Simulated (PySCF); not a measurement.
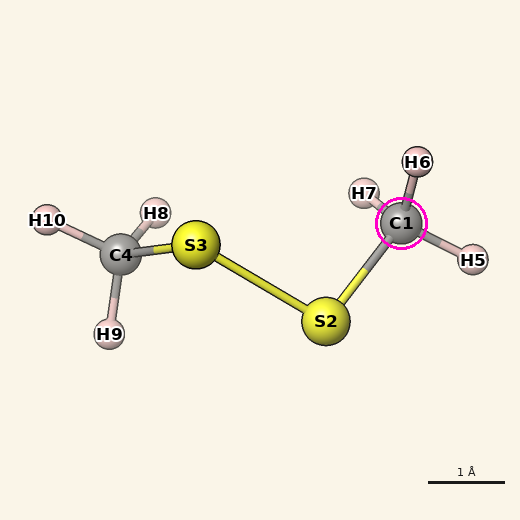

Orthographic view. Distant atoms are faded towards the background colour. Computed geometry: PBE0-D3(BJ)/def2-SVP optimisation. No frequency run is at hand to confirm it as a minimum.

Q: Which atoms are bonded to the circled atom?

A: The circled atom is C1; it is bonded to S2, H5, H6, H7.

Q: Which two atoms are farthest apart in space?

A: H5 and H10, 5.66 Å.

Q: What is the shortest path along bonds from the circled atom to H9?

A: C1–S2–S3–C4–H9, 4 bonds; through space the two are 4.15 Å apart.

Q: Which atom is nearest the viewer?

A: S3, 1.3 Å in front of the mean position.

Time and hardware: the PBE0-D3(BJ)/def2-SVP geometry optimisation behind this took 18 s of wall time on one thread of AMD EPYC 7R43. Shared host.
